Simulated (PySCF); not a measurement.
# NMR shielding calculation, with input and output: C5H12O

System: C5H12O.
Method: GIAO PBE0/pcSseg-1 NMR shielding, non-relativistic, IEF-PCM chloroform (PySCF 2.14.0).

The geometry comes from this level: GFN2-xTB. Figures and captions count atoms from 1; the log counts them from 0 in places.

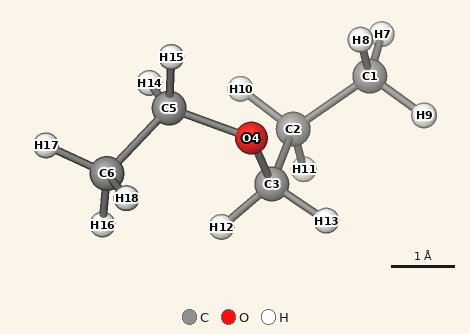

Fig. 1: The input geometry (ball-and-stick view, seen at a tilt; atoms are numbered from 1 in the order of the input). Bond lengths as drawn: C–C 1.52 to 1.53 Å, C–H 1.09 to 1.10 Å and C–O 1.41 Å.

Key numbers:

| quantity | value |
| --- | --- |
| outcome | converged |
| total energy | −272.611903 hartree |
| HOMO | −7.18 eV |
| LUMO | 1.60 eV |
| dipole moment | 1.68 D |
| isotropic shielding, C | 117.2 to 174.3 ppm |
| isotropic shielding, O | 306.8 ppm |
| isotropic shielding, H | 27.8 to 31.0 ppm |
| hardware | 1 CPU thread, shared host |
| wall time | 14 s |
| peak memory | 0.87 GiB |

Input:
```
{"job": {"xc": "PBE0", "basis": "pcSseg-1", "solvent": "chloroform", "kind": "nmr", "pop": false}, "charge": 0, "multiplicity": 1}
C     -2.504911    -0.223014     0.097646
C     -1.466669    -0.348312    -1.009814
C     -0.379688     0.725198    -0.880392
O      0.363977     0.625074     0.315870
C      1.405391    -0.328106     0.313428
C      2.683809     0.180388    -0.352613
H     -3.228518    -1.032839     0.040310
H     -2.014428    -0.257508     1.067213
H     -3.034692     0.723344     0.015248
H     -1.007072    -1.338305    -0.968396
H     -1.941220    -0.241600    -1.987203
H      0.282096     0.691471    -1.755872
H     -0.848504     1.712648    -0.840892
H      1.081590    -1.261210    -0.166277
H      1.601706    -0.534487     1.369514
H      2.524052     0.373819    -1.410937
H      3.469364    -0.563623    -0.251689
H      3.004958     1.103377     0.123006
```

The first line tells a small driver script what to run in PySCF; the rest is the geometry in Å.

Run as:
```bash
OMP_NUM_THREADS=1 python <driver script> task.json out
```

Output:
```
coarse grid: 13960 points
cycle   1  E = -272.4901306349  dE =  4.326e-01  |g| = 5.890e-01  |ddm| = 3.426e+00
cycle   2  E = -272.4465122145  dE =  4.362e-02  |g| = 7.767e-01  |ddm| = 1.115e+00
cycle   3  E = -272.5617816623  dE = -1.153e-01  |g| = 8.726e-02  |ddm| = 7.008e-01
cycle   4  E = -272.5630438487  dE = -1.262e-03  |g| = 3.139e-02  |ddm| = 7.186e-02
cycle   5  E = -272.5632626007  dE = -2.188e-04  |g| = 3.953e-03  |ddm| = 2.500e-02
cycle   6  E = -272.5632656679  dE = -3.067e-06  |g| = 8.774e-04  |ddm| = 3.260e-03
final grid: 131712 points
cycle   7  E = -272.6118696676  dE = -3.908e-05  |g| = 1.251e-02  |ddm| = 2.515e-02
cycle   8  E = -272.6118447927  dE =  2.487e-05  |g| = 1.718e-02  |ddm| = 1.867e-02
cycle   9  E = -272.6119020233  dE = -5.723e-05  |g| = 1.548e-03  |ddm| = 1.102e-02
cycle  10  E = -272.6119025165  dE = -4.931e-07  |g| = 1.291e-04  |ddm| = 1.360e-03
cycle  11  E = -272.6119025199  dE = -3.421e-09  |g| = 3.469e-05  |ddm| = 1.297e-04
cycle  12  E = -272.6119025201  dE = -2.219e-10  |g| = 1.618e-05  |ddm| = 3.799e-05
```

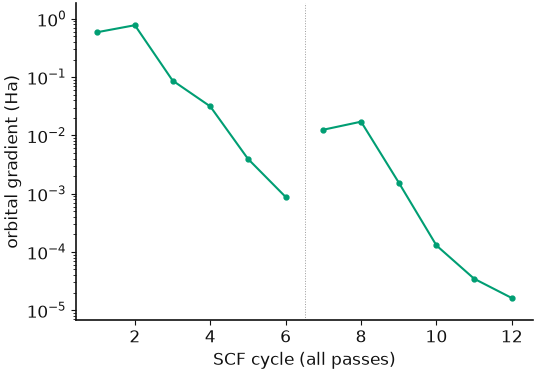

Fig. 2: Convergence of the self-consistent field: orbital gradient against the SCF cycle. The dotted line marks the change from a coarse to the final integration grid. The first 6 cycles use a coarse grid, the final grid takes over at cycle 7, and the field converges after 12 cycles in all.

```
converged SCF energy = -272.6119025201

GIAO shielding tensors (ppm)
atom      isotropic    diamagn.    paramagn.     s11        s22        s33       span
  0 C      174.265     247.420     -73.155    159.177    175.674    187.943     28.767
  1 C      163.662     249.600     -85.938    148.663    169.276    173.047     24.385
  2 C      117.212     245.777    -128.565     88.807    109.297    153.531     64.724
  3 O      306.765     399.741     -92.976    273.548    313.185    333.562     60.014
  4 C      123.084     244.989    -121.905     90.043    109.761    169.449     79.406
  5 C      172.518     248.282     -75.764    151.331    178.248    187.975     36.644
  6 H       30.688      28.471       2.217     25.989     28.033     38.041     12.053
  7 H       30.316      31.412      -1.095     25.151     30.646     35.152     10.001
  8 H       30.989      29.494       1.495     27.022     28.337     37.608     10.586
  9 H       29.816      32.585      -2.769     25.144     29.944     34.360      9.216
 10 H       30.671      30.570       0.101     25.459     29.143     37.411     11.951
 11 H       27.836      32.190      -4.354     22.165     29.680     31.664      9.498
 12 H       28.245      31.559      -3.314     23.247     28.001     33.487     10.240
 13 H       28.074      32.370      -4.296     22.367     29.889     31.966      9.600
 14 H       27.914      30.994      -3.080     22.232     28.073     33.439     11.208
 15 H       30.072      30.338      -0.265     25.343     30.133     34.742      9.399
 16 H       30.961      27.998       2.964     26.847     27.938     38.098     11.251
 17 H       30.672      29.283       1.389     26.871     28.393     36.751      9.880
```

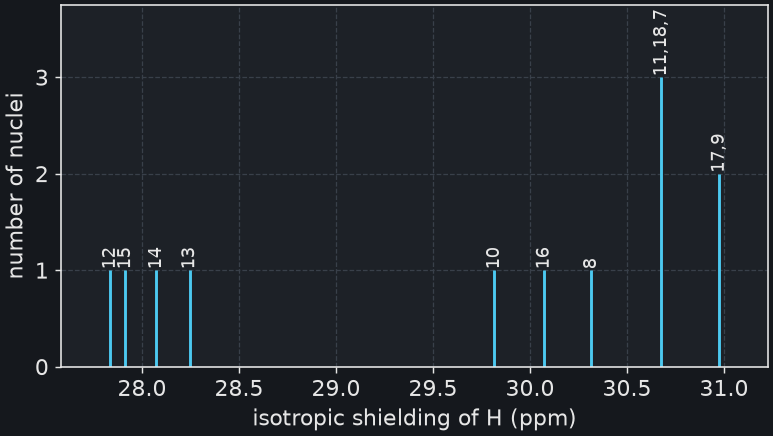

Fig. 3: Isotropic shieldings of the hydrogen nuclei in this fixed geometry, labelled by atom number; shielding grows to the right, so chemical shift grows to the left. The least shielded is H12 (27.8 ppm), the most shielded H9 (31.0 ppm).

Hardware: one thread of Arm Neoverse V2. The machine was shared with other jobs.
